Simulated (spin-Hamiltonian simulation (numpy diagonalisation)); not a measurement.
# Magnetic moment of Cu²⁺ against temperature and field

Computed from a spin Hamiltonian for Cu²⁺ in a powder, as isolated centres without exchange between them. Spin S = 1/2; g⊥ = 2.2695 and g∥ = 2.0025. χ is taken as moment over field at 0.5 T.

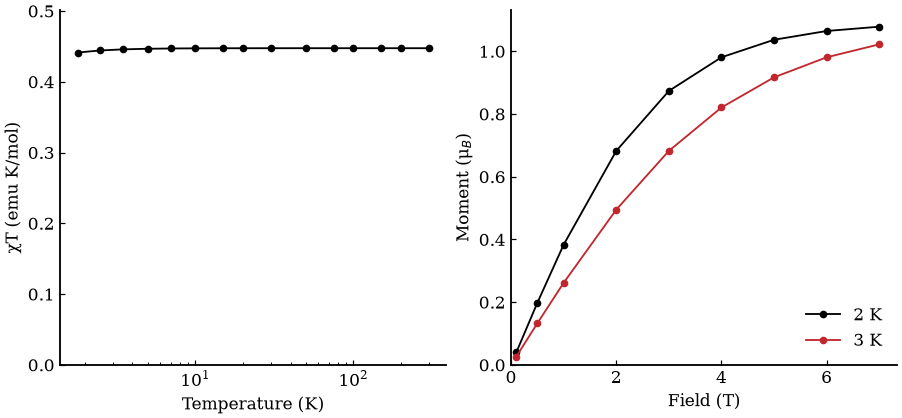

At 300 K χT is 0.447 emu K/mol, an effective moment of 1.89 μ_B. Free spins with S = 1/2 and these g values give the same: N_A μ_B² g² S(S + 1)/3k_B = 0.447. On cooling to 1.8 K it falls by 1.4 %. The field of 0.5 T used here begins to saturate the spins at such temperatures, which accounts for it. At 2 K and 7 T the moment is 1.08 μ_B, close to the saturation value g S = 1.09 μ_B.
